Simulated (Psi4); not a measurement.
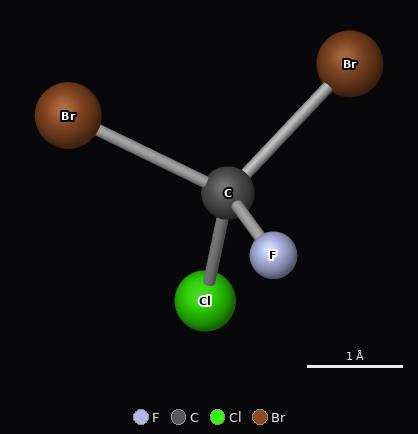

Fig. 1: The input geometry (ball-and-stick view, seen at a tilt).

**Energy and gradient calculation of CBr$_{2}$ClF**

- system: CBr$_{2}$ClF, multiplicity 3
- method: TPSSh/cc-pVDZ, UKS (Psi4 1.11)

The geometry is that of the parent species in another charge or spin state. The geometry comes from this level: PBE0-D4/def2-TZVP.

### Input (job.py)
```python
import psi4

psi4.set_memory(1600000000)
psi4.set_num_threads(1)
psi4.core.set_output_file('output.dat', False)

molecule = psi4.geometry("""
0 3
F      1.219400    -0.708600     0.266600
C      0.074700    -0.067500     0.041700
Cl    -0.943400    -0.212100     1.460600
Br    -0.781900    -0.877000    -1.494500
Br     0.481200     1.791500    -0.315900
symmetry c1
""")

psi4.set_options({
    'reference': 'uks',
    'puream': True,
    'e_convergence': 1e-09,
    'd_convergence': 1e-08,
    'scf_type': 'pk',
    'dft_radial_points': 99,
    'dft_spherical_points': 590,
    'maxiter': 200,
})

e, wfn = psi4.gradient('tpssh/cc-pVDZ', return_wfn=True)
psi4.oeprop(wfn, 'WIBERG_LOWDIN_INDICES', 'DIPOLE', 'QUADRUPOLE', title='TPSSH')
print('gradient / Eh bohr^-1')
print(e.np.round(6))
print(f'energy = {wfn.energy():.10f} Eh')
```

Run on 1 thread of Intel Xeon (Sapphire Rapids), 16 GiB of memory available, shared host.

Command:
```bash
python job.py
```

### Output
```
gradient() will perform analytic gradient computation.

   => Loading Basis Set <=

    Name: CC-PVDZ
    Role: ORBITAL
    Keyword: BASIS

         ---------------------------------------------------------
                                   SCF
                              UKS Reference
                        1 Threads,   1525 MiB Core
         ---------------------------------------------------------

  ==> Geometry <==

    Molecular point group: c1
    Full point group: C1

    Geometry (in Angstrom), charge = 0, multiplicity = 3:

       Center              X                  Y                   Z               Mass
    ------------   -----------------  -----------------  -----------------  -----------------
         F            1.365319273033    -0.934161979026     0.651905465717    18.998403162730
         C            0.220619273033    -0.293061979026     0.427005465717    12.000000000000
         CL          -0.797480726967    -0.437661979026     1.845905465717    34.968852682000
         BR          -0.635980726967    -1.102561979026    -1.109194534283    78.918337600000
         BR           0.627119273033     1.565938020974     0.069405465717    78.918337600000

  Running in c1 symmetry.

  Rotational constants: A =      0.06407  B =      0.03647  C =      0.02817 [cm^-1]
  Rotational constants: A =   1920.88259  B =   1093.38140  C =    844.57445 [MHz]
  Nuclear repulsion =  735.525503054005867

  Charge       = 0
  Multiplicity = 3
  Electrons    = 102
  Nalpha       = 52
  Nbeta        = 50

  ==> Algorithm <==

  SCF Algorithm Type is PK.
  DIIS enabled.
  MOM disabled.
  Fractional occupation disabled.
  Guess Type is SAD.
  Energy threshold   = 1.00e-09
  Density threshold  = 1.00e-08
  Integral threshold = 1.00e-12

  ==> Primary Basis <==

  Basis Set: CC-PVDZ
    Blend: CC-PVDZ
    Number of shells: 42
    Number of basis functions: 100
    Number of Cartesian functions: 107
    Spherical Harmonics?: true
    Max angular momentum: 2

  ==> DFT Potential <==

   => LibXC <=

    Version 7.1.2

   => Composite Functional: TPSSH <=

    TPSSh Hyb-GGA Exchange-Correlation Functional

    Deriv               =              1
    GGA                 =           TRUE
    Meta                =           TRUE

    Exchange Hybrid     =           TRUE
    MP2 Hybrid          =          FALSE

   => Exchange Functionals <=

    0.9000   Tao, Perdew, Staroverov & Scuseria

   => Exact (HF) Exchange <=

    0.1000               HF

   => Correlation Functionals <=

    1.0000   Tao, Perdew, Staroverov & Scuseria

   => LibXC Density Thresholds  <==

    XC_HYB_MGGA_XC_TPSSH:  1.00E-15

   => Molecular Quadrature <=

    Radial Scheme          =       TREUTLER
    Pruning Scheme         =           NONE
    Nuclear Scheme         =       TREUTLER

    Blocking Scheme        =         OCTREE
    BS radius alpha        =              1
    Pruning alpha          =              1
    Radial Points          =             99
    Spherical Points       =            590
    Total Points           =         263730
    Total Blocks           =           1988
    Max Points             =            256
    Max Functions          =            100
    Weights Tolerance      =       1.00E-15

  ==> Integral Setup <==

  Using in-core PK algorithm.
   Calculation information:
      Number of atoms:                   5
      Number of AO shells:              42
      Number of primitives:            274
      Number of atomic orbitals:       107
      Number of basis functions:       100

      Integral cutoff                 1.00e-12
      Number of threads:                 1

  Performing in-core PK
  Using 25507550 doubles for integral storage.
  We computed 383612 shell quartets total.
  Whereas there are 408156 unique shell quartets.

  ==> DiskJK: Disk-Based J/K Matrices <==

    J tasked:                  Yes
    K tasked:                  Yes
    wK tasked:                  No
    Memory [MiB]:              762
    Schwarz Cutoff:          1E-12

  Cached 20.0% of DFT collocation blocks in 0.315 [GiB].

  Minimum eigenvalue in the overlap matrix is 1.0065706397E-02.
  Reciprocal condition number of the overlap matrix is 2.7185185926E-03.
    Using symmetric orthogonalization.

  ==> Pre-Iterations <==

  SCF Guess: Superposition of Atomic Densities via on-the-fly atomic UHF (no occupation information).

   -------------------------
    Irrep   Nso     Nmo
   -------------------------
     A        100     100
   -------------------------
    Total     100     100
   -------------------------

  ==> Iterations <==

                        Total Energy        Delta E     RMS |[F,P]|

   @UKS iter SAD: -5743.59439970213498   -5.74359e+03   0.00000e+00
   @UKS iter   1: -5745.77441305810589   -2.18001e+00   8.74352e-03 DIIS/ADIIS
   @UKS iter   2: -5745.59030954966056    1.84104e-01   9.14805e-03 DIIS/ADIIS
   @UKS iter   3: -5745.85145712024041   -2.61148e-01   4.89905e-03 DIIS/ADIIS
   @UKS iter   4: -5746.05183626316102   -2.00379e-01   1.53872e-03 DIIS/ADIIS
   @UKS iter   5: -5746.06755523481934   -1.57190e-02   7.36761e-04 DIIS/ADIIS
   @UKS iter   6: -5746.06961459287322   -2.05936e-03   4.06904e-04 DIIS/ADIIS
   @UKS iter   7: -5746.07078611177258   -1.17152e-03   1.25419e-04 DIIS/ADIIS
   @UKS iter   8: -5746.07094209997376   -1.55988e-04   4.00365e-05 DIIS
   @UKS iter   9: -5746.07095373023822   -1.16303e-05   3.77647e-05 DIIS
   @UKS iter  10: -5746.07096225954956   -8.52931e-06   2.74748e-05 DIIS
   @UKS iter  11: -5746.07097084280485   -8.58326e-06   9.35761e-06 DIIS
   @UKS iter  12: -5746.07097265008269   -1.80728e-06   4.57979e-06 DIIS
   @UKS iter  13: -5746.07097376797719   -1.11789e-06   2.47291e-06 DIIS
   @UKS iter  14: -5746.07097415244152   -3.84464e-07   7.17619e-07 DIIS
   @UKS iter  15: -5746.07097418815101   -3.57095e-08   2.17170e-07 DIIS
   @UKS iter  16: -5746.07097419021829   -2.06728e-09   1.15022e-07 DIIS
   @UKS iter  17: -5746.07097419031015   -9.18590e-11   4.25127e-08 DIIS
   @UKS iter  18: -5746.07097419036018   -5.00222e-11   1.48816e-08 DIIS
   @UKS iter  19: -5746.07097419036199   -1.81899e-12   1.38575e-08 DIIS
   @UKS iter  20: -5746.07097419036381   -1.81899e-12   3.76668e-09 DIIS
  Energy and wave function converged.

  ==> Post-Iterations <==

   Electrons on quadrature grid:
      Nalpha   =   51.9999998936 ; deviation = -1.064e-07
      Nbeta    =   49.9999998979 ; deviation = -1.021e-07
      Ntotal   =  101.9999997915 ; deviation = -2.085e-07

   @Spin Contamination Metric:   3.869271774E-03
   @S^2 Expected:                2.000000000E+00
   @S^2 Observed:                2.003869272E+00
   @S   Expected:                1.000000000E+00
   @S   Observed:                1.000000000E+00

    Orbital Energies [Eh]
    ---------------------

    Alpha Occupied:

       1A   -482.623061     2A   -482.623055     3A   -101.411783
       4A    -62.339784     5A    -62.339777     6A    -56.127036
       7A    -56.127029     8A    -56.125932     9A    -56.125926
      10A    -56.123129    11A    -56.123122    12A    -24.664043
      13A    -10.300747    14A     -9.404086    15A     -8.677200
      16A     -8.677159    17A     -7.152384    18A     -7.144114
      19A     -7.141565    20A     -6.495823    21A     -6.495815
      22A     -6.493412    23A     -6.493406    24A     -6.483692
      25A     -6.483685    26A     -2.617883    27A     -2.617868
      28A     -2.617773    29A     -2.617744    30A     -2.610293
      31A     -2.610282    32A     -2.608567    33A     -2.608561
      34A     -2.606640    35A     -2.606630    36A     -1.253628
      37A     -0.889962    38A     -0.815126    39A     -0.799003
      40A     -0.638741    41A     -0.523968    42A     -0.511575
      43A     -0.509103    44A     -0.397865    45A     -0.392617
      46A     -0.349966    47A     -0.344950    48A     -0.337761
      49A     -0.316639    50A     -0.308864    51A     -0.303318
      52A     -0.124559

    Alpha Virtual:

      53A     -0.029709    54A      0.008889    55A      0.092423
      56A      0.333018    57A      0.360135    58A      0.365204
      59A      0.419181    60A      0.424053    61A      0.430025
      62A      0.434689    63A      0.449595    64A      0.454201
      65A      0.456891    66A      0.475095    67A      0.475886
      68A      0.489523    69A      0.492860    70A      0.494392
      71A      0.523609    72A      0.523871    73A      0.545856
      74A      0.575024    75A      0.601148    76A      0.672998
      77A      0.684765    78A      0.691636    79A      0.751014
      80A      0.785110    81A      0.881459    82A      0.922291
      83A      0.937193    84A      0.959735    85A      1.086489
      86A      1.131226    87A      1.299940    88A      1.307895
      89A      1.327161    90A      1.336649    91A      1.345944
      92A      1.619130    93A      1.678971    94A      1.760002
      95A      2.435624    96A      3.521585    97A      3.522435
      98A      3.728652    99A      3.735985   100A      4.012020

    Beta Occupied:

       1A   -482.621278     2A   -482.621272     3A   -101.410610
       4A    -62.338935     5A    -62.338928     6A    -56.124487
       7A    -56.124481     8A    -56.124113     9A    -56.124107
      10A    -56.122438    11A    -56.122431    12A    -24.664021
      13A    -10.287379    14A     -9.402997    15A     -8.674414
      16A     -8.674374    17A     -7.150560    18A     -7.141843
      19A     -7.140837    20A     -6.491647    21A     -6.491641
      22A     -6.489425    23A     -6.489417    24A     -6.482185
      25A     -6.482179    26A     -2.613157    27A     -2.613137
      28A     -2.613057    29A     -2.613025    30A     -2.607370
      31A     -2.607359    32A     -2.605589    33A     -2.605580
      34A     -2.604143    35A     -2.604132    36A     -1.253085
      37A     -0.874798    38A     -0.793864    39A     -0.772616
      40A     -0.626563    41A     -0.506369    42A     -0.500633
      43A     -0.493885    44A     -0.382351    45A     -0.381224
      46A     -0.338599    47A     -0.318709    48A     -0.314548
      49A     -0.297461    50A     -0.291992

    Beta Virtual:

      51A     -0.254752    52A     -0.049721    53A     -0.005188
      54A      0.029494    55A      0.104346    56A      0.351187
      57A      0.375514    58A      0.384661    59A      0.435399
      60A      0.442644    61A      0.448779    62A      0.448854
      63A      0.465899    64A      0.469778    65A      0.471356
      66A      0.492227    67A      0.498919    68A      0.506771
      69A      0.509019    70A      0.514984    71A      0.533074
      72A      0.537036    73A      0.560903    74A      0.585482
      75A      0.620815    76A      0.684242    77A      0.692115
      78A      0.711939    79A      0.766207    80A      0.799023
      81A      0.898607    82A      0.933221    83A      0.946680
      84A      0.970869    85A      1.095442    86A      1.144089
      87A      1.315647    88A      1.321441    89A      1.337222
      90A      1.343387    91A      1.359463    92A      1.635565
      93A      1.691233    94A      1.777489    95A      2.437417
      96A      3.521558    97A      3.522378    98A      3.729735
      99A      3.738127   100A      4.013788

    Final Occupation by Irrep:
              A
    DOCC [    50 ]
    SOCC [     2 ]
    NA   [    52 ]
    NB   [    50 ]

  @UKS Final Energy: -5746.07097419036381

   => Energetics <=

    Nuclear Repulsion Energy =            735.5255030540058669
    One-Electron Energy =               -9455.1095851798472722
    Two-Electron Energy =                3177.9317963727971801
    DFT Exchange-Correlation Energy =    -204.4186884373206681
    Empirical Dispersion Energy =           0.0000000000000000
    VV10 Nonlocal Energy =                  0.0000000000000000
    Total Energy =                      -5746.0709741903638132

  UHF NO Occupations:
  HONO-2 :   50  A 1.9992992
  HONO-1 :   51  A 1.0000000
  HONO-0 :   52  A 1.0000000
  LUNO+0 :   53  A 0.0007008
  LUNO+1 :   54  A 0.0004301
  LUNO+2 :   55  A 0.0003387
  LUNO+3 :   56  A 0.0001403

Computation Completed

Properties will be evaluated at   0.000000,   0.000000,   0.000000 [a0]

Properties computed using the SCF density matrix

 Multipole Moments:

 ------------------------------------------------------------------------------------
     Multipole            Electronic (a.u.)      Nuclear  (a.u.)        Total (a.u.)
 ------------------------------------------------------------------------------------

 L = 1.  Multiply by 2.5417464519 to convert [e a0] to [Debye]
 Dipole X            :          0.4527856           -0.4832675           -0.0304819
 Dipole Y            :          2.6998639           -2.6227922            0.0770717
 Dipole Z            :         -6.5988168            6.4571139           -0.1417029
 Magnitude           :                                                    0.1641612

 ------------------------------------------------------------------------------------

	total time  =        120 seconds =       2.00 minutes

         ------------------------------------------------------------
                                   SCF GRAD
         ------------------------------------------------------------

  ==> Geometry <==

    Molecular point group: c1
    Full point group: C1

    Geometry (in Angstrom), charge = 0, multiplicity = 3:

       Center              X                  Y                   Z               Mass
    ------------   -----------------  -----------------  -----------------  -----------------
         F            1.365319273033    -0.934161979026     0.651905465717    18.998403162730
         C            0.220619273033    -0.293061979026     0.427005465717    12.000000000000
         CL          -0.797480726967    -0.437661979026     1.845905465717    34.968852682000
         BR          -0.635980726967    -1.102561979026    -1.109194534283    78.918337600000
         BR           0.627119273033     1.565938020974     0.069405465717    78.918337600000

  Nuclear repulsion =  735.525503054005867

  ==> Basis Set <==

  Basis Set: CC-PVDZ
    Blend: CC-PVDZ
    Number of shells: 42
    Number of basis functions: 100
    Number of Cartesian functions: 107
    Spherical Harmonics?: true
    Max angular momentum: 2

  ==> DirectJKGrad: Integral-Direct SCF Gradients <==

    Gradient:                    1
    J tasked:                  Yes
    K tasked:                  Yes
    wK tasked:                  No
    Integrals threads:           1
    Schwarz Cutoff:          1E-12

  ==> DFT Potential <==

   => LibXC <=

    Version 7.1.2

   => Composite Functional: TPSSH <=

    TPSSh Hyb-GGA Exchange-Correlation Functional

    Deriv               =              1
    GGA                 =           TRUE
    Meta                =           TRUE

    Exchange Hybrid     =           TRUE
    MP2 Hybrid          =          FALSE

   => Exchange Functionals <=

    0.9000   Tao, Perdew, Staroverov & Scuseria

   => Exact (HF) Exchange <=

    0.1000               HF

   => Correlation Functionals <=

    1.0000   Tao, Perdew, Staroverov & Scuseria

   => LibXC Density Thresholds  <==

    XC_HYB_MGGA_XC_TPSSH:  1.00E-15

   => Molecular Quadrature <=

    Radial Scheme          =       TREUTLER
    Pruning Scheme         =           NONE
    Nuclear Scheme         =       TREUTLER

    Blocking Scheme        =         OCTREE
    BS radius alpha        =              1
    Pruning alpha          =              1
    Radial Points          =             99
    Spherical Points       =            590
    Total Points           =         263730
    Total Blocks           =           1988
    Max Points             =            256
    Max Functions          =            100
    Weights Tolerance      =       1.00E-15

  -Total Gradient:
     Atom            X                  Y                   Z
    ------   -----------------  -----------------  -----------------
       1       -0.015688535672     0.009630851396    -0.004974213613
       2       -0.018388068628     0.029161345464    -0.046338931298
       3        0.018719643254     0.005476277927    -0.032451224662
       4        0.032082537104     0.029440339240     0.064670442798
       5       -0.016740302956    -0.073713587654     0.019120792572

	total time  =        228 seconds =       3.80 minutes

Properties will be evaluated at   0.000000,   0.000000,   0.000000 [a0]

Properties computed using the TPSSH density matrix

 Multipole Moments:

 ------------------------------------------------------------------------------------
     Multipole            Electronic (a.u.)      Nuclear  (a.u.)        Total (a.u.)
 ------------------------------------------------------------------------------------

 L = 1.  Multiply by 2.5417464519 to convert [e a0] to [Debye]
 Dipole X            :          0.4527856           -0.4832675           -0.0304819
 Dipole Y            :          2.6998639           -2.6227922            0.0770717
 Dipole Z            :         -6.5988168            6.4571139           -0.1417029
 Magnitude           :                                                    0.1641612

 L = 2.  Multiply by 1.3450342976 to convert [e a0^2] to [Debye ang]
 Quadrupole XX       :       -243.5910432          199.2716442          -44.3193990
 Quadrupole XY       :       -188.5341007          189.1950034            0.6609027
 Quadrupole XZ       :        -34.7577024           34.8672411            0.1095387
 Quadrupole YY       :       -543.1964297          499.9445180          -43.2519117
 Quadrupole YZ       :        -94.8712214           95.1392603            0.2680389
 Quadrupole ZZ       :       -422.3406386          378.7957187          -43.5449199
 Traceless XX        :        159.4516606         -160.0656494           -0.6139888
 Traceless YY        :       -140.1537259          140.6072244            0.4534985
 Traceless ZZ        :        -19.2979347           19.4584251            0.1604903

 ------------------------------------------------------------------------------------

  Wiberg Bond Indices using Orthogonal Lowdin Orbitals:

  Total Bond Index:
  Irrep: 1 Size: 5 x 5

                 1                   2                   3                   4                   5

    1     0.00000000000000     1.50555558074438     0.08356063159196     0.07447819699314     0.07447971182986
    2     1.50555558074438     0.00000000000000     1.34425578484967     1.12384459079825     1.12378973415342
    3     0.08356063159196     1.34425578484967     0.00000000000000     0.17008651301291     0.17011013217999
    4     0.07447819699314     1.12384459079825     0.17008651301291     0.00000000000000     0.51703682373116
    5     0.07447971182986     1.12378973415342     0.17011013217999     0.51703682373116     0.00000000000000

  Alpha Contribution:
  Irrep: 1 Size: 5 x 5

                 1                   2                   3                   4                   5

    1     0.00000000000000     0.76270965530420     0.04364521333007     0.03418670603396     0.03418709449366
    2     0.76270965530420     0.00000000000000     0.66583762315195     0.52241690974883     0.52238617426941
    3     0.04364521333007     0.66583762315195     0.00000000000000     0.05812276784469     0.05812840903910
    4     0.03418670603396     0.52241690974883     0.05812276784469     0.00000000000000     0.11378257204946
    5     0.03418709449366     0.52238617426941     0.05812840903910     0.11378257204946     0.00000000000000

  Beta Contribution:
  Irrep: 1 Size: 5 x 5

                 1                   2                   3                   4                   5

    1     0.00000000000000     0.74284592544018     0.03991541826189     0.04029149095918     0.04029261733620
    2     0.74284592544018     0.00000000000000     0.67841816169772     0.60142768104941     0.60140355988402
    3     0.03991541826189     0.67841816169772     0.00000000000000     0.11196374516822     0.11198172314089
    4     0.04029149095918     0.60142768104941     0.11196374516822     0.00000000000000     0.40325425168170
    5     0.04029261733620     0.60140355988402     0.11198172314089     0.40325425168170     0.00000000000000

  Atomic Valences:

 #  #
 Irrep: 1
      1:    1.738074121159333
      2:    5.097445690545722
      3:    1.768013061634524
      4:    1.885446124535456
      5:    1.885416401894433
```

### Standard output
```
gradient / Eh bohr^-1
[[-0.015689  0.009631 -0.004974]
 [-0.018388  0.029161 -0.046339]
 [ 0.01872   0.005476 -0.032451]
 [ 0.032083  0.02944   0.06467 ]
 [-0.01674  -0.073714  0.019121]]
energy = -5746.0709741904 Eh
```

### Key numbers

```csv
quantity,value
outcome,converged
total energy,−5746.070974 hartree
basis functions,100
largest force,4.009 eV/Å
⟨S²⟩,2.004
dipole moment,0.42 D
wall time,5.8 min
peak memory,0.97 GiB
```
